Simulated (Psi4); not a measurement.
## Single-point calculation, with input and output: C2H6AlCl (part 1 of 2)

C2H6AlCl, computed with HF/def2-SVP, UHF (Psi4 1.11).

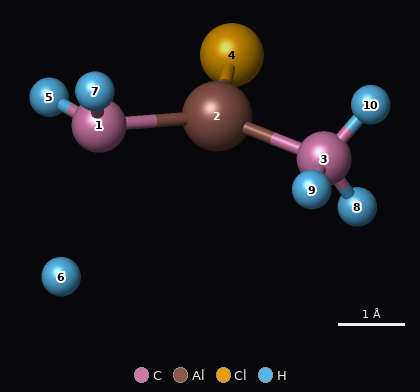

The structure (ball-and-stick view, seen at a tilt; atoms are numbered from 1 in the order of the input). Sticks mark near contacts. Bond lengths as drawn: Al–C 1.94 Å, Al–Cl 2.11 Å and C–H 1.09 to 1.10 Å.

**Input file (c2h6alcl.dat)**
```
memory 1.6 GB

molecule mol {
  0 1
  C
  Al 1 1.942257
  C 2 1.942095 1 125.76271
  Cl 2 2.113632 3 116.42394 1 179.96366
  H 1 1.091591 2 112.53704 3 -179.35155
  H 1 2.4091 5 108.13202 2 -122.62505
  H 1 1.095169 5 108.08672 2 122.52363
  H 3 1.09454 2 110.7133 1 121.13043
  H 3 1.0927 8 108.07705 2 123.72043
  H 3 1.094446 9 108.08443 8 -114.81292
  units angstrom
  symmetry c1
}

set {
  basis def2-SVP
  reference uhf
  guess_mix true
}

set reference uhf
set stability_analysis follow
set max_attempts 5
energy("scf")
set stability_analysis none
set guess read
set guess_mix false

energy("scf")
print_variables()
```

Run on 1 thread of AMD EPYC (Zen 5), 32 GiB of memory available, shared host.

Launched with:
```bash
psi4 c2h6alcl.dat c2h6alcl.out -n 1
```

**Output**
```
Psi4 1.11 release

   => Loading Basis Set <=

    Name: DEF2-SVP
    Role: ORBITAL
    Keyword: BASIS

         ---------------------------------------------------------
                                   SCF
                              UHF Reference
                        1 Threads,   1525 MiB Core
         ---------------------------------------------------------

  ==> Geometry <==

    Molecular point group: c1
    Full point group: C1

    Geometry (in Angstrom), charge = 0, multiplicity = 1:

       Center              X                  Y                   Z               Mass
    ------------   -----------------  -----------------  -----------------  -----------------
         C           -0.010967088159    -0.435297004821    -2.175210038339    12.000000000000
         AL          -0.010967088159    -0.435297004821    -0.232953038339    26.981538530000
         C           -0.010967088159    -2.011199033536     0.902064928442    12.000000000000
         CL          -0.012167609231     1.434151691952     0.753251991210    34.968852682000
         H            0.000443380510     0.572866744711    -2.593595705656     1.007825032230
         H            1.903947232443    -1.622618922276    -3.027930754098     1.007825032230
         H           -0.894678280034    -0.953895430982    -2.561869242677     1.007825032230
         H            0.865390526162    -2.016002045297     1.557802737707     1.007825032230
         H           -0.010351409156    -2.941249073652     0.328479857314     1.007825032230
         H           -0.887789843715    -2.016556269443     1.557019279737     1.007825032230

  Running in c1 symmetry.

  Rotational constants: A =      0.16080  B =      0.09846  C =      0.06379 [cm^-1]
  Rotational constants: A =   4820.75407  B =   2951.69434  C =   1912.30525 [MHz]
  Nuclear repulsion =  186.552994835293163

  Charge       = 0
  Multiplicity = 1
  Electrons    = 48
  Nalpha       = 24
  Nbeta        = 24

  ==> Algorithm <==

  SCF Algorithm Type is DF.
  DIIS enabled.
  MOM disabled.
  Fractional occupation disabled.
  Guess Type is SAD.
  Energy threshold   = 1.00e-06
  Density threshold  = 1.00e-06
  Integral threshold = 1.00e-12

  ==> Primary Basis <==

  Basis Set: DEF2-SVP
    Blend: DEF2-SVP
    Number of shells: 46
    Number of basis functions: 94
    Number of Cartesian functions: 98
    Spherical Harmonics?: true
    Max angular momentum: 2

   => Loading Basis Set <=

    Name: (DEF2-SVP AUX)
    Role: JKFIT
    Keyword: DF_BASIS_SCF

  ==> Integral Setup <==

  DFHelper Memory: AOs need 0.036 GiB; user supplied 1.118 GiB.
  SCF_SUBTYPE=INCORE selected. In-core MEM_DF algorithm will be used.
  Using in-core AOs.

  ==> MemDFJK: Density-Fitted J/K Matrices <==

    J tasked:                   Yes
    K tasked:                   Yes
    wK tasked:                   No
    Memory [MiB]:              1144
    Algorithm:                 Core
    Schwarz Cutoff:           1E-12
    Mask sparsity (%):       4.2100
    Fitting Condition:        1E-10

   => Auxiliary Basis Set <=

  Basis Set: (DEF2-SVP AUX)
    Blend: DEF2-UNIVERSAL-JKFIT
    Number of shells: 162
    Number of basis functions: 514
    Number of Cartesian functions: 608
    Spherical Harmonics?: true
    Max angular momentum: 4

  Minimum eigenvalue in the overlap matrix is 1.4031247672E-02.
  Reciprocal condition number of the overlap matrix is 2.6514212330E-03.
    Using symmetric orthogonalization.

  ==> Pre-Iterations <==

  SCF Guess: Superposition of Atomic Densities via on-the-fly atomic UHF (no occupation information).

   -------------------------
    Irrep   Nso     Nmo
   -------------------------
     A         94      94
   -------------------------
    Total      94      94
   -------------------------

  ==> Iterations <==

                           Total Energy        Delta E     RMS |[F,P]|

   @DF-UHF iter SAD:  -779.12639789473394   -7.79126e+02   0.00000e+00
  Mixing beta HOMO/LUMO orbitals (24,25)
   @DF-UHF iter   1:  -779.99290095913386   -8.66503e-01   5.92901e-03 ADIIS/DIIS
   @DF-UHF iter   2:  -779.92207427024005    7.08267e-02   5.88194e-03 ADIIS/DIIS
   @DF-UHF iter   3:  -780.08746561018393   -1.65391e-01   4.88909e-03 ADIIS/DIIS
   @DF-UHF iter   4:  -780.25631288248667   -1.68847e-01   1.09875e-03 ADIIS/DIIS
   @DF-UHF iter   5:  -780.28775293054059   -3.14400e-02   8.07552e-04 ADIIS/DIIS
   @DF-UHF iter   6:  -780.30744263487975   -1.96897e-02   6.29467e-04 ADIIS/DIIS
   @DF-UHF iter   7:  -780.32376328933390   -1.63207e-02   3.17164e-04 ADIIS/DIIS
   @DF-UHF iter   8:  -780.32646101683133   -2.69773e-03   1.48794e-04 ADIIS/DIIS
   @DF-UHF iter   9:  -780.32720230377004   -7.41287e-04   7.31130e-05 DIIS
   @DF-UHF iter  10:  -780.32737543114138   -1.73127e-04   3.72801e-05 DIIS
   @DF-UHF iter  11:  -780.32743100370351   -5.55726e-05   1.28977e-05 DIIS
   @DF-UHF iter  12:  -780.32743598596278   -4.98226e-06   5.48391e-06 DIIS
   @DF-UHF iter  13:  -780.32743678635893   -8.00396e-07   1.86989e-06 DIIS
   @DF-UHF iter  14:  -780.32743687636446   -9.00055e-08   8.39459e-07 DIIS
  Energy and wave function converged.

    Wavefunction stable under totally symmetric rotations.
    Lowest totally symmetric eigenvalue: 0.137709
    Lowest UHF->UHF stability eigenvalues:
       A 0.137709

    Stability analysis over.

  ==> Post-Iterations <==

   @Spin Contamination Metric:   8.949236991E-01
   @S^2 Expected:                0.000000000E+00
   @S^2 Observed:                8.949236991E-01
   @S   Expected:                0.000000000E+00
   @S   Observed:                0.000000000E+00

    Orbital Energies [Eh]
    ---------------------

    Alpha Occupied:

       1A   -104.765534     2A    -58.469595     3A    -11.225310
       4A    -11.206564     5A    -10.529292     6A     -8.003462
       7A     -8.001795     8A     -8.001551     9A     -4.903719
      10A     -3.222569    11A     -3.220773    12A     -3.218695
      13A     -1.060551    14A     -0.918724    15A     -0.846767
      16A     -0.560284    17A     -0.552184    18A     -0.549024
      19A     -0.546951    20A     -0.489400    21A     -0.460869
      22A     -0.460054    23A     -0.454993    24A     -0.407717

    Alpha Virtual:

      25A      0.049961    26A      0.111359    27A      0.143961
      28A      0.199339    29A      0.207502    30A      0.251136
      31A      0.256116    32A      0.259112    33A      0.276501
      34A      0.304890    35A      0.311580    36A      0.476387
      37A      0.515238    38A      0.533703    39A      0.540670
      40A      0.589874    41A      0.611267    42A      0.652876
      43A      0.671851    44A      0.701408    45A      0.734944
      46A      0.769796    47A      0.793823    48A      0.833793
      49A      0.867727    50A      0.887035    51A      0.910022
      52A      0.925597    53A      0.929311    54A      0.931318
      55A      0.969121    56A      0.976147    57A      1.005343
      58A      1.062134    59A      1.073243    60A      1.108469
      61A      1.110841    62A      1.172975    63A      1.234564
      64A      1.251801    65A      1.327172    66A      1.493328
      67A      1.544927    68A      1.563891    69A      1.600950
      70A      1.618647    71A      1.633948    72A      1.640477
      73A      1.778321    74A      1.812360    75A      1.907763
      76A      1.976342    77A      2.033721    78A      2.046038
      79A      2.128527    80A      2.231872    81A      2.246058
      82A      2.252632    83A      2.288456    84A      2.515412
      85A      2.533290    86A      2.587372    87A      2.713610
      88A      2.749382    89A      2.769178    90A      3.034956
      91A      3.111146    92A      3.279687    93A      3.285670
      94A      3.291849

    Beta Occupied:

       1A   -104.765679     2A    -58.469586     3A    -11.247519
       4A    -11.206335     5A    -10.529449     6A     -8.003766
       7A     -8.002013     8A     -8.001751     9A     -4.903708
      10A     -3.223257    11A     -3.220470    12A     -3.218692
      13A     -1.061826    14A     -0.926039    15A     -0.914514
      16A     -0.572449    17A     -0.558283    18A     -0.550762
      19A     -0.547593    20A     -0.479083    21A     -0.463453
      22A     -0.456458    23A     -0.425294    24A     -0.404198

    Beta Virtual:

      25A      0.075897    26A      0.090522    27A      0.122571
      28A      0.191380    29A      0.196895    30A      0.248149
      31A      0.250576    32A      0.255975    33A      0.273316
      34A      0.301108    35A      0.304121    36A      0.479082
      37A      0.515305    38A      0.524217    39A      0.537202
      40A      0.579085    41A      0.633651    42A      0.659891
      43A      0.679830    44A      0.726925    45A      0.750594
      46A      0.767057    47A      0.786321    48A      0.821178
      49A      0.851648    50A      0.865627    51A      0.901666
      52A      0.916187    53A      0.924188    54A      0.930539
      55A      0.955540    56A      0.963986    57A      0.997817
      58A      1.061359    59A      1.071562    60A      1.108418
      61A      1.109700    62A      1.168115    63A      1.230917
      64A      1.251183    65A      1.321348    66A      1.492350
      67A      1.535808    68A      1.557561    69A      1.608502
      70A      1.630075    71A      1.734555    72A      1.745729
      73A      1.812312    74A      1.844212    75A      1.911420
      76A      1.961779    77A      2.033664    78A      2.045289
      79A      2.127884    80A      2.192062    81A      2.229752
      82A      2.252503    83A      2.283565    84A      2.474445
      85A      2.498397    86A      2.580232    87A      2.696842
      88A      2.749496    89A      2.769286    90A      3.034992
      91A      3.098297    92A      3.268120    93A      3.285702
      94A      3.290201

    Final Occupation by Irrep:
              A
    DOCC [    24 ]
    SOCC [     0 ]
    NA   [    24 ]
    NB   [    24 ]

  @DF-UHF Final Energy:  -780.32743687636446

   => Energetics <=

    Nuclear Repulsion Energy =            186.5529948352931626
    One-Electron Energy =               -1449.5321109050482846
    Two-Electron Energy =                 482.6516791933905210
    Total Energy =                       -780.3274368763645725

  UHF NO Occupations:
  HONO-2 :   22  A 1.9990668
  HONO-1 :   23  A 1.9975470
  HONO-0 :   24  A 1.3369750
  LUNO+0 :   25  A 0.6630250
  LUNO+1 :   26  A 0.0024530
  LUNO+2 :   27  A 0.0009332
  LUNO+3 :   28  A 0.0008159

Computation Completed

Properties will be evaluated at   0.000000,   0.000000,   0.000000 [a0]

Properties computed using the SCF density matrix

 Multipole Moments:

 ------------------------------------------------------------------------------------
     Multipole            Electronic (a.u.)      Nuclear  (a.u.)        Total (a.u.)
 ------------------------------------------------------------------------------------

 L = 1.  Multiply by 2.5417464519 to convert [e a0] to [Debye]
 Dipole X            :         -1.2010034            0.9371814           -0.2638220
 Dipole Y            :          8.7599599           -9.3252571           -0.5652972
 Dipole Z            :          4.6362891           -4.9171999           -0.2809108
 Magnitude           :                                                    0.6841592

 ------------------------------------------------------------------------------------

	total time  =          2 seconds =       0.03 minutes

   => Loading Basis Set <=

    Name: DEF2-SVP
    Role: ORBITAL
    Keyword: BASIS
```

The Psi4 run behind this (10 atoms in its input, one SCF iteration) took 3.3 s on one thread of AMD EPYC 9R45 (Zen 5). The machine was shared, so the time is rough.
